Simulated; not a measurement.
**C2H6FNO (SMILES COC(N)F): density, localisation and related maps**

Input file:

```
crystal:
  periodic: [false, false, false]
  atoms:
    - {symbol: C, position_ang: [-1.581368, 0.362376, 0.406793]}
    - {symbol: O, position_ang: [-0.555684, -0.548677, 0.073699]}
    - {symbol: C, position_ang: [0.680174, 0.016874, -0.033938]}
    - {symbol: N, position_ang: [1.616981, -1.003353, -0.239429]}
    - {symbol: F, position_ang: [0.656172, 0.942878, -1.102567]}
    - {symbol: H, position_ang: [-1.346685, 0.891060, 1.338696]}
    - {symbol: H, position_ang: [-1.739989, 1.092627, -0.390365]}
    - {symbol: H, position_ang: [-2.486778, -0.225089, 0.549146]}
    - {symbol: H, position_ang: [0.943164, 0.629547, 0.838877]}
    - {symbol: H, position_ang: [2.539428, -0.626268, -0.402777]}
    - {symbol: H, position_ang: [1.339882, -1.588976, -1.017333]}
basis:
  gaussian: {orbitals: def2-TZVPP}
hamiltonian: {xc: pbe0, dispersion: d4}
output: {orbitals: {seedname: orbitals}}
```

Run with:

```sh
dft run in.yaml --threads 4 --pin off --events-out ev --progress --plain --max-ram 10444MiB
```

Geometry: PBE0-D4/def2-TZVP.

Method: RKS PBE0-D4/def2-TZVPP.

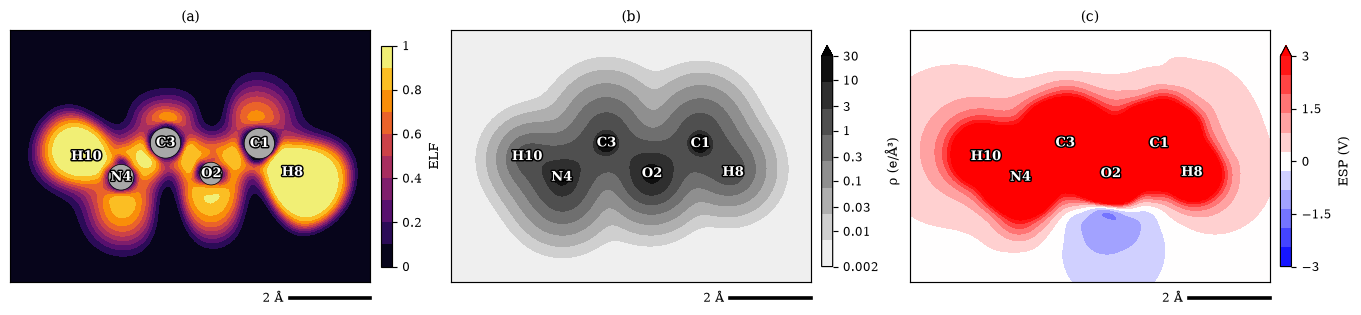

Figure 1. (a) electron localisation function; (b) electron density; (c) electrostatic potential on the plane of atoms C1, O2 and C3. Grey discs cover the atomic cores in the ELF map.

Q: Interpret the plot.

A: The section cuts through C, O, N and H sites.
C–O (1.36 Å): ρ is about 2.4 e/Å³ halfway, with its minimum of 2.1 e/Å³ about 0.5 Å from C; the ELF peaks at about 0.90 between the atoms; a shared but strongly polarised pair.
C–N (1.40 Å): ρ at the midpoint is about 2.2 e/Å³; the ELF peaks at about 0.95 between the atoms: a covalent bond.
N–H (1.01 Å): the density is about 2.9 e/Å³ at the midpoint; the ELF climbs to about 1 towards the hydrogen, as it does in any bond to H; a covalent bond by its length.
C–O (1.41 Å): ρ is about 2 e/Å³ halfway, with its minimum of 1.7 e/Å³ about 0.5 Å from C; the ELF peaks at about 0.90 between the atoms: a shared but strongly polarised pair.
C–H (1.09 Å): ρ at the midpoint is about 2.1 e/Å³; the ELF climbs to about 1 towards the hydrogen; a covalent bond by its length.
The ELF also peaks beside O2, away from the bonds: lone-pair regions.
In this plane, outside the dense part of the molecule, the potential is most negative (−1.4 V) near O2.

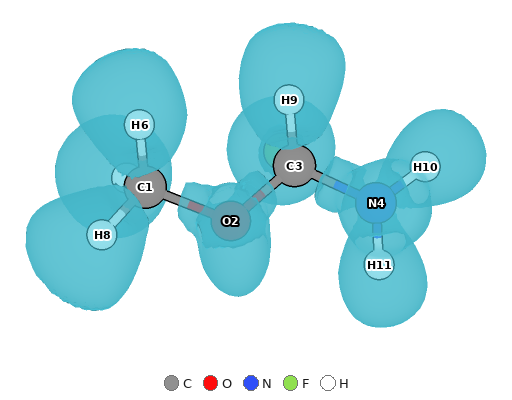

Figure 2. Isosurface of the electron localisation function at 0.75 (cyan), seen at a tilt. Core shells and regions of very low density are left out.

Q: Identify the bonds, lone pairs and shells in this picture.

A: At this value the surface marks out four regions around hydrogen nuclei, one region on F in which the atom's valence shell and bonds are merged, one region on O in which the atom's valence shell and bonds are merged and one joined region spread over several atoms (H, N), in which their bonds and any lone pairs are merged.

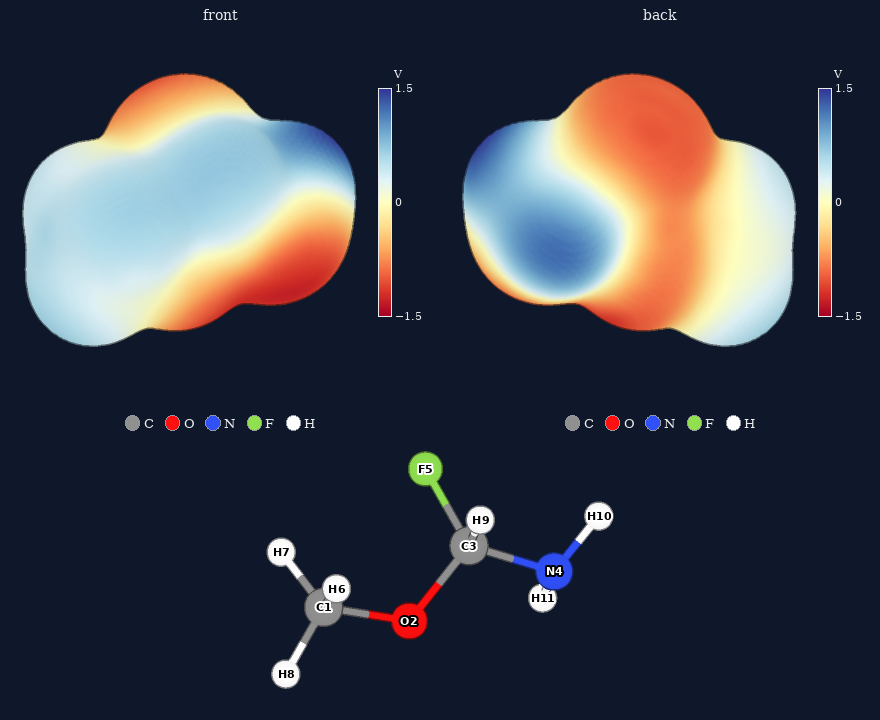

Figure 3. The electrostatic potential painted on the density surface at 0.001 e/bohr³, seen from the front and from behind; red is negative and blue positive. The bare structure is drawn below in the same view.

Q: Which sites attract a positive test charge, and which a negative one?

A: A positive charge is drawn to the negative regions and a negative charge to the positive ones. The most negative region (about −1.3 V, or −30 kcal/mol for a unit charge) lies over N4, the most positive (about +1.4 V, or +32 kcal/mol for a unit charge) over H10. N4 is a likely acceptor of a hydrogen bond.

The PBE0-D4/def2-TZVPP single point behind this (11 atoms in its input) took 2.1 s (wall time) on 4 threads of Arm Neoverse V1. The host was shared, and the program was a development build.
